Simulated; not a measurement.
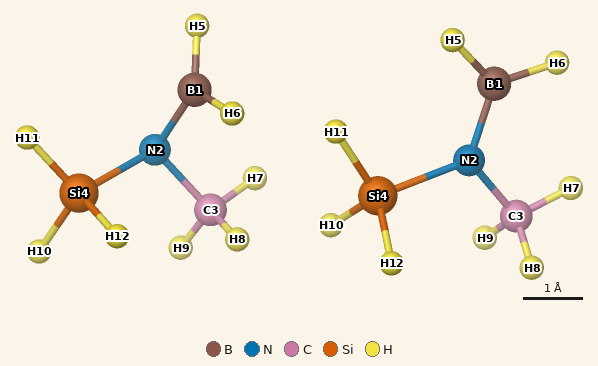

Two geometries of CH8BNSi (coarse preliminary run), drawn at one scale. One is the start of a relaxation, the other its converged end. A ball-and-stick model, seen at a tilt.

These are results of RKS PBE-D4/def2-SVP, not measurements. Settings: force threshold 0.03 eV/Å; at most 200 steps.

Which one is relaxed?

Answer. The right one is the relaxed one. The start comes from a force field. H6 moves most after the best rigid fit: 1.87 Å. By element the largest moves are H 1.87 Å, N 0.56 Å, C 0.26 Å, B 0.20 Å, Si 0.06 Å. Among the contacts that change: B1–N2 1.520 → 1.409 Å, Si4–H11 1.386 → 1.496 Å, B1–H5 1.129 → 1.217 Å, C3–H9 1.069 → 1.112 Å. Bond angles that change, for instance: B1–N2–Si4 105.8° → 121.8°, B1–N2–C3 112.3° → 122.3°, H8–C3–H9 114.5° → 107.4°. Over 15 accepted moves (16 points after the start) the energy falls by 1.804 eV. The largest force component goes from 3 to 0.011 eV/Å. The line search rejected the trial step at point 12 of the run, counted from 0. The run took about 70 core-seconds on a shared host.
